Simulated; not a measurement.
**RbSnCl₃: single-point calculation**

RbSnCl₃ (Pm-3m, 5 atoms in the cell), computed with DFT, PBE, plane waves, PAW, no spin polarisation.

The structure was built on a prototype by a generator; it need not be a known phase. The geometry comes from this level: PBE. It belongs to a series of runs on one base structure; here: own cell. Figures and captions count atoms from 1; the log counts them from 0 in places.

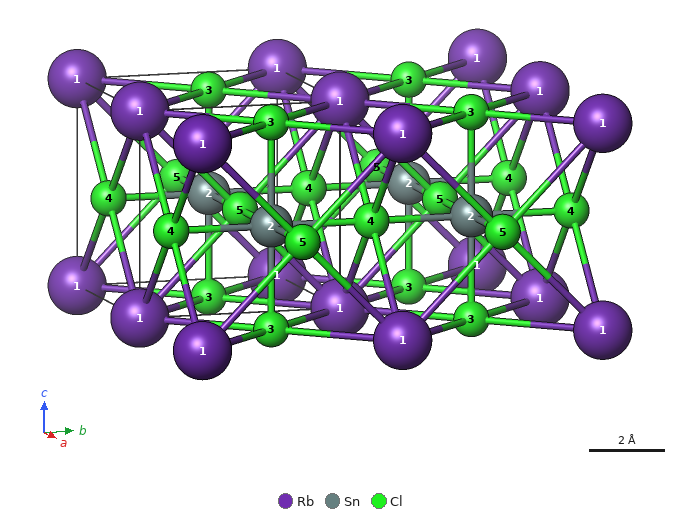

The structure as given in the input (ball-and-stick view of the cell of the calculation, repeated 2 × 2 × 1, seen slightly off an axis; atoms are numbered from 1 in the order of the input). An atom can appear more than once, as a periodic image.

The input:
```yaml
crystal:
  lattice:
    - [5.6022976386, 0.0, 0.0]
    - [0.0, 5.6022976386, 0.0]
    - [0.0, 0.0, 5.6022976386]
  atoms:
    - { symbol: Rb, position: [0.0, 0.0, 0.0] }
    - { symbol: Sn, position: [0.5, 0.5, 0.5] }
    - { symbol: Cl, position: [0.5, 0.5, 0.0] }
    - { symbol: Cl, position: [0.5, 0.0, 0.5] }
    - { symbol: Cl, position: [0.0, 0.5, 0.5] }
kpoints:
  mp_grid: { grid: [4, 4, 4] }
hamiltonian:
  xc: pbe
scf:
  occupations: { method: fixed }
  n_extra_bands: 5
output:
  forces: true
  stress: true
  eigenvalues: true
```

Machine: 2 threads of Arm Neoverse V2, 24 GiB of memory available, shared host.

Launch command:
```bash
dft run input.yaml --threads 2 --pin off --max-ram 3686MiB --backend cpu --events-out ev --progress --plain --runs-dir out
```

Output:
```
scf.n_extra_bands = 5 over 22 filled bands (N_el = 44.0): the run solves 27 bands
Engine: dft, aarch64-unknown-linux-gnu
Pseudopotentials: kind: paw
Pseudopotential: Rb, paw, valence charge 9, recommended cutoff 420 eV (normal), Rb.paw
Pseudopotential: Sn, paw, valence charge 14, recommended cutoff 420 eV (normal), Sn.paw
Pseudopotential: Cl, paw, valence charge 7, recommended cutoff 420 eV (normal), Cl.paw
Functional definition: PBE
  parameter kappa = 0.804
  parameter beta = 0.06672455060314922
  exchange = pbe_x(kappa = kappa, mu = beta*pi^2/3)
  correlation = pbe_c(beta = beta)
Crystal: 5 atoms, lattice volume = 175.832 Å³
Basis set: ecut = 420 eV, 3407 PW (Γ), exchange–correlation on 80×80×80 points (8 copies of the dense FFT grid, shifted against one another)
Bands: 27, of which v1, the nominal top of the filled ones, is band 22 counted from 1 (21 counted from 0)
Symmetry: 48 space group operations
Space group: Pm-3m (ITA 221), of the structure as read, at distance tolerance 5.6e-5 Å
k-points: 10 of 64
Non-local potential: Rb, projectors of the file, l = 0: 3, l = 1: 2, l = 2: 2
Non-local potential: Sn, projectors of the file, l = 0: 2, l = 1: 2, l = 2: 2, l = 3: 2
Non-local potential: Cl, projectors of the file, l = 0: 2, l = 1: 2, l = 2: 2
PAW form: soft (Blöchl's): semilocal exchange-correlation on the pseudo side does not see the compensation charge
PAW one-centre angular grid: Rb, 110 points (default); XC on 64 Gauss nodes
PAW one-centre angular grid: Sn, 590 points (default); XC on 64 Gauss nodes
PAW one-centre angular grid: Cl, 110 points (default); XC on 64 Gauss nodes
Initial density: superposition of atomic densities (neutral atoms: chi_scale 0, normalization atom), corrected by the library's trained network
Initial wavefunctions: pseudopotential atomic-orbital guess
Functional: x = pbe(κ = 0.804, μ = 0.2195149727645171), c = pbe(β = 0.06672455060314922)
SCF iter   1: F=—  HF=-12537.055982 eV  |F-HF|=—  |Δ(HF+E_count)|=         —  Δρ=1.06e-3  dr2=5.46e-3  ethr=1.77e-3  ⟨swp⟩=4.9  Hψ=1105  notcnv=0  defer=27
preconditioner: auto → Resta (q_TF=auto, 2.166 Å⁻¹)  ε∞=3.0  [insulator: Δε(μ)=0.964 eV  Ē_g=11.148 eV  n_scr=26 (ndim 8)  ℏωp=15.8 eV  f_vac=0.125  ε∞_Penn≈3.0]
SCF iter   2: F=—  HF=-12537.054028 eV  |F-HF|=—  |Δ(HF+E_count)|=   1.95e-3  Δρ=5.68e-4  dr2=1.87e-3  ethr=1.24e-5  ⟨swp⟩=2.9  Hψ=497  notcnv=0  defer=28
SCF iter   3: F=—  HF=-12537.053611 eV  |F-HF|=—  |Δ(HF+E_count)|=   4.17e-4  Δρ=2.25e-4  dr2=1.34e-4  ethr=4.24e-6  ⟨swp⟩=3.0  Hψ=559  notcnv=0  defer=28
SCF iter   4: F=—  HF=-12537.053581 eV  |F-HF|=—  |Δ(HF+E_count)|=   3.04e-5  Δρ=6.66e-5  dr2=1.80e-5  ethr=3.04e-7  ⟨swp⟩=2.6  Hψ=460  notcnv=0  defer=28
SCF iter   5: F=—  HF=-12537.053592 eV  |F-HF|=—  |Δ(HF+E_count)|=   1.14e-5  Δρ=2.01e-5  dr2=1.76e-6  ethr=4.09e-8  ⟨swp⟩=2.0  Hψ=370  notcnv=0  defer=22
SCF iter   6: F=-12537.053593 eV  HF=-12537.053593 eV  |F-HF|=6.74e-9  |Δ(HF+E_count)|=   8.52e-7  Δρ=5.68e-6  dr2=4.88e-8  ethr=2.27e-10  ⟨swp⟩=11.5  Hψ=1775  notcnv=0
SCF 1 converged in 6 iterations: F = -12537.053593 eV  dr2 = 4.88e-8
  greatest PAW one-centre occupation: 0.993 electrons in one spin orbital (limit 2), on the Sn atom at site 1 (counted from 0), in its partial waves of l = 2
```

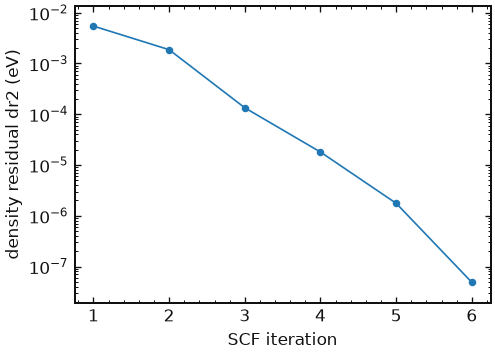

Convergence of the self-consistent field: density residual dr2 against the SCF iteration. The residual falls at every step.

```
SCF converged after 6 iterations
Free energy (F): -12537.053593 eV
Harris-Foulkes:  -12537.053593 eV  (|F-HF|=6.74e-9)
Internal energy: -12537.053593 eV  (E = F + TS)
E sigma→0 (E₀):  -12537.053593 eV
Fermi energy:    4.041306 eV
--- Per-component energies (eV) ---
  E_band       = -342.946763
  E_kinetic    = 858.984242
  E_local      = -2901.289395  (includes V_loc(G=0)·N_el)
  E_nonlocal   = 224.999863
  E_hartree    = 1223.903326
  E_xc         = -835.840101
  E_vxc        = -599.854617  (∫ρ·V_xc dr)
  E_paw        = -8726.464365  (= ΣΔE_a)
  E_vpaw       = -373.598603  (= ΣTr[D̂ρ^β])
  E_aug_tail   = 0.000269  (compensation charges beyond the density's cutoff)
  E_ewald      = -2381.347432
  E_smearing   = -0.000000  (= −TS)
  E_closure    = -0.000000  (closes the sum)
  Σ components = -12537.053593   (vs F -12537.053593, Δ=0.00e0)
--- Forces (eV/Å), atoms counted from 1 ---
  atom   1  Rb    -0.00000000    -0.00000000     0.00000000
  atom   2  Sn     0.00000000    -0.00000000     0.00000000
  atom   3  Cl     0.00000000     0.00000000    -0.00000000
  atom   4  Cl     0.00000000     0.00000000    -0.00000000
  atom   5  Cl     0.00000000     0.00000000    -0.00000000
  max |Σ_I F_I| component: 1.81e-29 eV/Å
--- Stress (GPa, compression-positive) ---
        0.125663       0.000000      -0.000000
       -0.000000       0.125663      -0.000000
        0.000000      -0.000000       0.125663
  P = ⅓ Tr σ = 0.1257 GPa (1.257 kbar)
--- Band table (eV; the first three rows and the last of 10) ---
  k-point 0: bands = ["-23.6762", "-18.0400", "-18.0400", "-18.0104", "-18.0104", "-18.0104", "-11.8028", "-11.2392", "-11.2392", "-7.7272", "-7.7272", "-7.7272", "-1.8495", "-1.4183", "-1.4183", "-1.4183", "0.6822", "0.6822", "0.6822", "0.7363", "0.7363", "0.7363", "6.2014", "8.1102", "8.1102", "8.7976", "8.7976"]
  k-point 1: bands = ["-23.6761", "-18.0400", "-18.0355", "-18.0105", "-18.0105", "-18.0104", "-11.7411", "-11.3209", "-11.2381", "-7.7255", "-7.7255", "-7.7239", "-2.8014", "-1.3666", "-1.3666", "-0.2080", "0.6066", "0.6066", "0.6304", "0.7045", "0.7045", "0.9826", "6.7068", "7.5692", "8.4023", "8.5210", "8.5710"]
  k-point 2: bands = ["-23.6760", "-18.0400", "-18.0309", "-18.0106", "-18.0106", "-18.0104", "-11.6362", "-11.4458", "-11.2370", "-7.7238", "-7.7238", "-7.7208", "-3.1960", "-1.3103", "-1.3103", "0.0782", "0.5129", "0.5129", "0.5802", "0.6872", "0.6872", "1.8936", "5.9677", "7.6683", "8.3976", "8.4502", "8.4502"]
  k-point 9: bands = ["-23.6754", "-18.0262", "-18.0262", "-18.0109", "-18.0109", "-18.0109", "-11.4406", "-11.4406", "-11.4406", "-7.7412", "-7.7412", "-7.7412", "-4.7348", "-0.0640", "-0.0640", "-0.0640", "0.3266", "0.3266", "1.1002", "1.1002", "1.1002", "4.0413", "4.9921", "4.9921", "4.9921", "7.7063", "9.3164"]
```

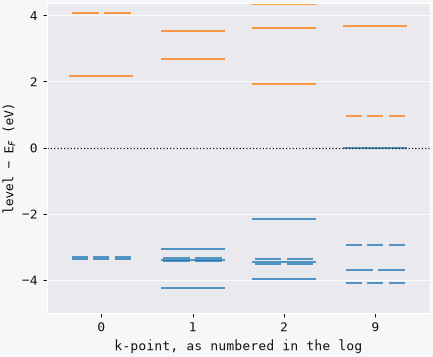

Kohn–Sham levels near the Fermi level (dotted) at the few k-points that the log prints; levels within 0.02 eV of each other stand side by side. Among these points the highest filled and lowest empty levels are 0.95 eV apart, which is the gap on the mesh.

Summary:

| quantity | value |
| --- | --- |
| outcome | converged |
| space group (tolerance 0.01 Å) | Pm-3m (221) |
| electrons treated | 44 |
| free energy | −12537.0536 eV |
| Fermi energy | 4.041 eV |
| gap on the k-point mesh | 0.95 eV |
| pressure | 0.13 GPa |
| largest force (length of the vector) | under 0.001 eV/Å |
| wall time | 1.5 s (CPU time 2.8 s) |
| peak memory | 0.37 GiB |
